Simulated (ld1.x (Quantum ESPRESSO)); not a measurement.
## Pseudopotential generation for At

Astatine (At, Z = 85), core [Xe] 4f14 5d10, reference valence 6s2 6p5, valence charge 7. Level asked for: PAW potential, PBEsol, scalar-relativistic, made with ld1.x (Quantum ESPRESSO) 7.5.

Input file:
```
 &input
   title='At', zed=85., rel=1, dft='PBESOL', iswitch=3,
   config='[Xe] 4f14 5d10 6s2 6p5',
   nld=2, rlderiv=2.30, eminld=-3.0, emaxld=5.0, deld=0.02
 /
 &inputp
   pseudotype=3, lpaw=.true., tm=.true., lloc=-1, rcloc=1.40,
   nlcc=.true., new_core_ps=.true., rcore=1.60,
   which_augfun='BESSEL', rmatch_augfun=1.25,
   file_pseudopw='At.UPF', file_wfcaegen='ae.wfc', file_wfcncgen='nc.wfc', file_beta='beta', file_chi='chi', file_wfcusgen='us.wfc'
 /
4
6S  1  0   2.00   0.00  1.55  1.75  0.0
6S  1  0   0.00   3.75  1.55  1.75  0.0
6P  2  1   5.00   0.00  1.60  2.10  0.0
6P  2  1   0.00   4.30  1.60  2.10  0.0
 &test
   configts(1)='6s2 6p5'
 /
```

Run as:
```bash
ld1.x < At.in > At.out
```

Log:
```
     Program LD1 v.7.5
     --------------------------- All-electron run ----------------------------

     At
     scalar relativistic calculation

     atomic number is 85.00
     dft =PBESOL   lsd =0 sic =0 latt =0  beta=0.20 tr2=1.0E-14
     Exchange-correlation= PBESOL
                           (   1   4  10   8   0   0   0)
     mesh =1285 r(mesh) = 100.21809 a.u. xmin = -7.00 dx = 0.01250
     1 Ry =  13.60569312 eV, c = 137.03599908

     n l     nl                  e(Ry)          e(Ha)          e(eV)
     1 0     1S 1( 2.00)     -7049.4427     -3524.7214    -95912.5543
     2 0     2S 1( 2.00)     -1278.0013      -639.0006    -17388.0934
     2 1     2P 1( 6.00)     -1086.6830      -543.3415    -14785.0760
     3 0     3S 1( 2.00)      -311.8023      -155.9012     -4242.2871
     3 1     3P 1( 6.00)      -257.5486      -128.7743     -3504.1267
     4 0     4S 1( 2.00)       -73.4093       -36.7046      -998.7842
     4 1     4P 1( 6.00)       -55.6473       -27.8237      -757.1203
     3 2     3D 1(10.00)      -204.8245      -102.4123     -2786.7799
     5 0     5S 1( 2.00)       -13.7091        -6.8546      -186.5224
     5 1     5P 1( 6.00)        -8.5830        -4.2915      -116.7780
     4 2     4D 1(10.00)       -35.9031       -17.9515      -488.4862
     4 3     4F 1(14.00)       -14.2974        -7.1487      -194.5256
     5 2     5D 1(10.00)        -2.9104        -1.4552       -39.5984
     6 0     6S 1( 2.00)        -1.4284        -0.7142       -19.4349
     6 1     6P 1( 5.00)        -0.4919        -0.2459        -6.6926

     final scf error:  9.3E-16 reached in  26 iterations

     Etot =  -45723.986014 Ry,  -22861.993007 Ha, -622106.522073 eV

     Ekin =   52269.747778 Ry,   26134.873889 Ha,  711166.147889 eV
     Encl = -114619.253969 Ry,  -57309.626984 Ha,-1559474.395487 eV
     Eh   =   17435.968351 Ry,    8717.984175 Ha,  237228.434682 eV
     Exc  =    -810.448175 Ry,    -405.224087 Ha,  -11026.709157 eV

     normalization and overlap integrals

     s(1S/1S) =  1.000000  <r> =   0.0153  <r2> =    0.0003  r(max) =   0.0093
     s(2S/2S) =  1.000000  <r> =   0.0643  <r2> =    0.0049  r(max) =   0.0541
     s(2P/2P) =  1.000000  <r> =   0.0588  <r2> =    0.0042  r(max) =   0.0454
     s(3S/3S) =  1.000000  <r> =   0.1659  <r2> =    0.0315  r(max) =   0.1526
     s(3P/3P) =  1.000000  <r> =   0.1685  <r2> =    0.0330  r(max) =   0.1545
     s(4S/4S) =  1.000000  <r> =   0.3633  <r2> =    0.1489  r(max) =   0.3438
     s(4P/4P) =  1.000000  <r> =   0.3886  <r2> =    0.1714  r(max) =   0.3614
     s(3D/3D) =  1.000000  <r> =   0.1528  <r2> =    0.0273  r(max) =   0.1249
     s(5S/5S) =  1.000000  <r> =   0.7883  <r2> =    0.6953  r(max) =   0.7370
     s(5P/5P) =  1.000000  <r> =   0.8950  <r2> =    0.9012  r(max) =   0.8145
     s(4D/4D) =  1.000000  <r> =   0.4065  <r2> =    0.1905  r(max) =   0.3706
     s(4F/4F) =  1.000000  <r> =   0.4178  <r2> =    0.2072  r(max) =   0.3270
     s(5D/5D) =  1.000000  <r> =   1.1231  <r2> =    1.4490  r(max) =   0.9703
     s(6S/6S) =  1.000000  <r> =   1.9516  <r2> =    4.2950  r(max) =   1.7029
     s(6P/6P) =  1.000000  <r> =   2.6279  <r2> =    7.9396  r(max) =   2.1594

     ------------------------ End of All-electron run ------------------------

     --------------------- Generating PAW atomic setup --------------------

      Generating local potential from pseudized AE potential:
      Matching radius rcloc =   1.4000

      Local pseudo, rcloc= 1.394 Estimated cut-off energy=    12.97 Ry

      Computing core charge for nlcc:

       r > 1.62 : true rho core
      Core charge pseudized with two Bessel functions
      Integrated core pseudo-charge :  18.06
      Wfc-us  6S rcutus= 1.746  Estimated cut-off energy=    14.72 Ry
      Wfc-us  6S rcutus= 1.746  Estimated cut-off energy=    23.72 Ry
      Wfc-us  6P rcutus= 2.080  Estimated cut-off energy=    17.10 Ry
      Wfc-us  6P rcutus= 2.080  Estimated cut-off energy=    28.27 Ry

     Required augmentation: BESSEL   radius:    1.250000
     Suggested rho cutoff for augmentation:  34.24 Ry

 %%%%%%%%%%%%%%%%%%%%%%%%%%%%%%%%%%%%%%%%%%%%%%%%%%%%%%%%%%%%%%%%%%%%%%%%%%%%%%
     Error in routine new_paw_hamiltonian (1):
     negative rho
 %%%%%%%%%%%%%%%%%%%%%%%%%%%%%%%%%%%%%%%%%%%%%%%%%%%%%%%%%%%%%%%%%%%%%%%%%%%%%%

     stopping ...
```

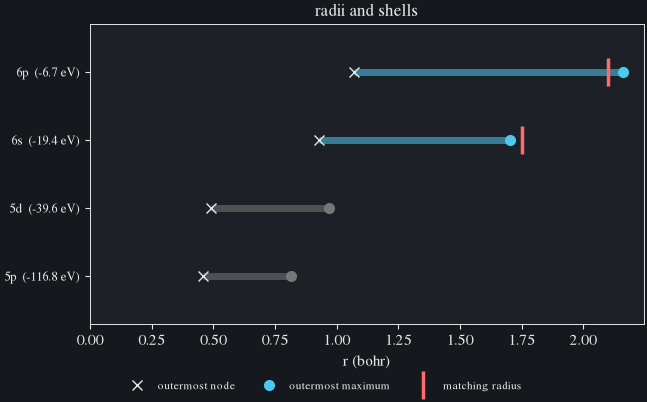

Figure 1. Outer shells of the all-electron reference atom: each bar runs from the outermost node (or the nucleus) to the outermost maximum of u(r); the tick is the radius chosen for the pseudo-wave. Shells without a tick have no pseudo-wave of their own. Levels, nodes and maxima are from ld1.x, scalar-relativistic.

- Radii against the shells: 6s: 1.75 bohr, outside the maximum; 6p: 2.10 bohr, between node and maximum.

What the run reported:

- outcome: ended with an error
- hardware: 1 CPU thread, shared host

What went wrong:

The generator stopped with the message “new_paw_hamiltonian: negative rho”. In words: the spherical valence density built from the smooth waves and the augmentation charge turned negative at some radius.

Run time: the run behind this lasted 0.19 s of wall time on one thread (processor not recorded).
